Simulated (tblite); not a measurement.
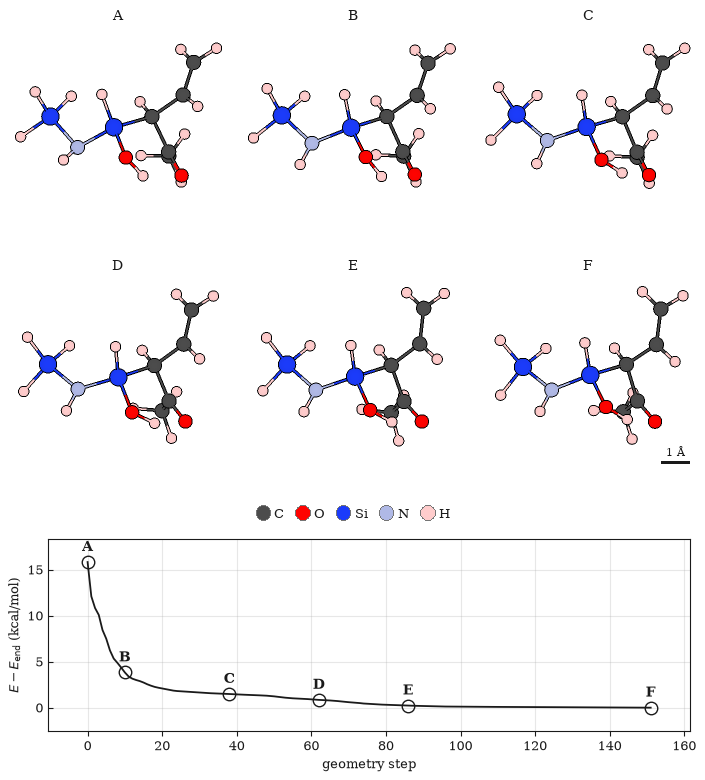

Frames of a relaxation of C5H13NO2Si2, marked on the history of the run. The picture is a ball-and-stick view, seen from a free direction.

Level of theory: GFN2-xTB geometry optimisation, gas phase in tblite. 

Describe the path.

Answer. The atom that moves furthest after the best rigid fit is an H atom (0.88 Å). By element the largest moves are H 0.88 Å, C 0.63 Å, O 0.39 Å, Si 0.37 Å, N 0.31 Å. Some distances before and after: Si–Si 2.795 → 3.138 Å, C–C 1.535 → 1.484 Å, N–Si 1.687 → 1.736 Å, C–Si 1.895 → 1.939 Å. Bond angles that change, for instance: Si–N–Si 111.4° → 129.7°, C–C–Si 114.3° → 106.8°, O–Si–N 102.2° → 109.5°. Among other motions, groups turn about C–C by about 25°, O–Si by about 20°. Over 151 geometry steps the energy falls by 15.8 kcal/mol. The run took 2.9 s on 1 thread of AMD EPYC 7R43 64-Core Processor, with other jobs on the host. From step 0 to 10: an H atom moves most (0.32 Å), energy −12.0 kcal/mol. From step 10 to 38: an H atom moves most (0.32 Å), energy −2.34 kcal/mol. From step 38 to 62: H atoms move most (0.36 Å), energy −0.64 kcal/mol. From step 62 to 86: an H atom moves most (0.33 Å), energy −0.62 kcal/mol. From step 86 to 151: an H atom moves most (0.23 Å), energy −0.23 kcal/mol.
